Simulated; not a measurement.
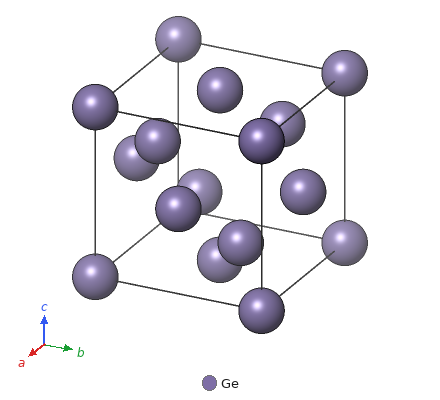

Ge (Fd-3m, No. 227): the geometry given to an electronic-structure calculation, possibly off equilibrium.

```cif
data_structure
_symmetry_space_group_name_H-M 'P 1'
_symmetry_Int_Tables_number 1
_cell_length_a 5.6758
_cell_length_b 5.6758
_cell_length_c 5.6758
_cell_angle_alpha 90.000
_cell_angle_beta 90.000
_cell_angle_gamma 90.000
_cell_volume 182.84
loop_
_atom_site_label
_atom_site_type_symbol
_atom_site_fract_x
_atom_site_fract_y
_atom_site_fract_z
_atom_site_occupancy
Ge1 Ge 0.50000 0.00000 0.50000 1
Ge2 Ge 0.25000 0.25000 0.25000 1
Ge3 Ge 0.50000 0.50000 0.00000 1
Ge4 Ge 0.25000 0.75000 0.75000 1
Ge5 Ge 0.00000 0.00000 0.00000 1
Ge6 Ge 0.75000 0.25000 0.75000 1
Ge7 Ge 0.00000 0.50000 0.50000 1
Ge8 Ge 0.75000 0.75000 0.25000 1
```

### What will a HAADF-like image along [211] show? The image is simulated as a sum over atoms of Z^1.7, blurred by a 0.50 Å probe (no channelling). The probe carries 15 % of its weight in a tail 2.5 times as wide. The speckle of an amorphous layer was added.

The columns repeat on a rectangular net of 2.01 × 3.28 Å (plane group p2mm). All columns are alike (Ge). The shortest distance between visible columns is 0.82 Å in projection. Along the beam the structure repeats every 6.95 Å (by the cell; the image doesn't show it).

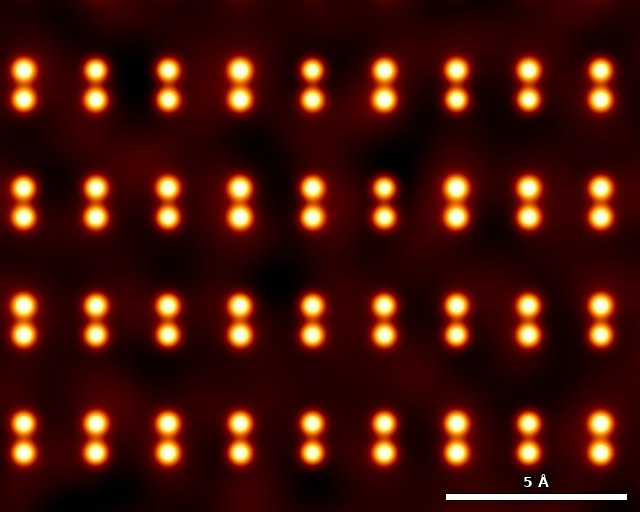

The simulated image.

Cost: the PBEsol single point behind this (2 atoms in its input) took 20 s on 4 threads (processor not recorded). The program was a development build.
